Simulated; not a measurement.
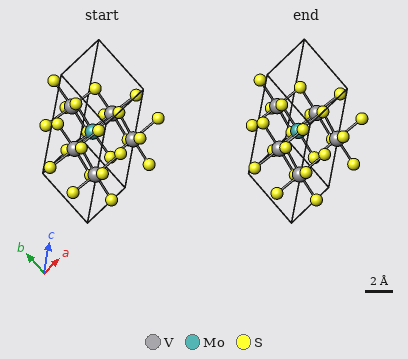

The structure of a crystal of V3MoS8 (a generated structure, set up in P1) (coarse preliminary run) before (left) and after (right) a relaxation, at one scale.

Style: ball-and-stick. Shown: the cell of the calculation, from a free direction.

Computed with an electronic-structure code, DFT PBE, scalar-relativistic, plane waves, PAW.

Input
```yaml
crystal:
  lattice:
    - [-3.1646298792, 5.5261805524, -0.0203995915]
    - [-6.4289992356, -0.057584614, -0.0130459257]
    - [-3.1838859263, 1.8056818449, 6.7589972836]
  atoms:
    - { symbol: V, position: [1.003002145, 0.4949653584, 0.5032922146], spin: -0.36 }
    - { symbol: V, position: [0.9927307343, 0.0115844609, 0.4890860641], spin: -0.36 }
    - { symbol: V, position: [0.5118498089, 0.9851544297, 0.5040971998], spin: -0.36 }
    - { symbol: Mo, position: [0.5039112342, 0.5059789894, 0.4925987013] }
    - { symbol: S, position: [0.2529189241, 0.2588381996, 0.7192516917] }
    - { symbol: S, position: [0.7736474533, 0.2445399287, 0.7216752305] }
    - { symbol: S, position: [0.257669568, 0.7747103322, 0.728029791] }
    - { symbol: S, position: [0.7598942911, 0.7575415816, 0.7116384336] }
    - { symbol: S, position: [0.7475697237, 0.739952799, 0.2824723346] }
    - { symbol: S, position: [0.2052124581, 0.7512937001, 0.2875765689] }
    - { symbol: S, position: [0.7527167155, 0.2302937626, 0.2829065332] }
    - { symbol: S, position: [0.2388769439, 0.2451464579, 0.2773752367] }
basis:
  ecutwfc: 420
kpoints:
  mp_grid: { grid: [6, 6, 6] }
hamiltonian:
  xc: pbe
scf:
  occupations: { method: gaussian, width: 0.2 }
  lower_state_search: "off"
output:
  forces: true
  stress: true
  eigenvalues: true
  populations: true
magnetization:
  spin_polarized: true
relax:
  adjacent_minimum: "off"
  f_tol: 0.025
  max_steps: 60
  cell: { stress_tol: 0.25 }
```

Command:
```bash
dft run input.yaml --threads 4 --pin off --max-ram 8192MiB --backend cpu --events-out ev --progress --plain --runs-dir out
```

> Summarise the run.

The run was cut off at its time limit before the relaxation converged, so the last structure is only a point on the way. S10 moves most relative to the cell: 0.16 Å along [3 −1 −1]. Largest moves by element: S 0.16 Å, Mo 0.07 Å, V 0.06 Å. Cell: a 6.368 → 6.384 Å (+0.2 %), b 6.429 → 6.337 Å (−1.4 %), c 7.686 → 7.711 Å (+0.3 %), α 65.8° → 65.3°, β 66.0° → 65.7°, γ 60.7° → 59.4°. Volume −2.4 %. Near-neighbour distances that change, for instance: Mo4–S7 2.515 → 2.381 Å, Mo4–S6 2.467 → 2.382 Å, V2–S11 2.206 → 2.276 Å, V2–S7 2.500 → 2.435 Å. Bond angles that change, for instance: S10–Mo4–S11 90.6° → 83.2°, V1–S10–V2 90.5° → 84.7°, S9–Mo4–S10 90.0° → 84.3°. The space group stays P1 (No. 1). Over 1 geometry step the energy falls by 26.8 meV per atom. The largest force component goes from 1.3 to 0.56 eV/Å. Pressure: 0.12 GPa at the start and 0.88 GPa at the end. The program noted that the starting moments weren't kept.

Limits of the set-up: layers or molecules are held without a dispersion correction, so their spacing is unreliable.

Run time: the PBE cell relaxation behind this (12 atoms in its input) was stopped at its time limit after 9.3 min of wall time on 4 threads of Arm Neoverse V2, with a peak memory of 2.3 GiB. The host was shared, so the time is rough. The program was a development build.
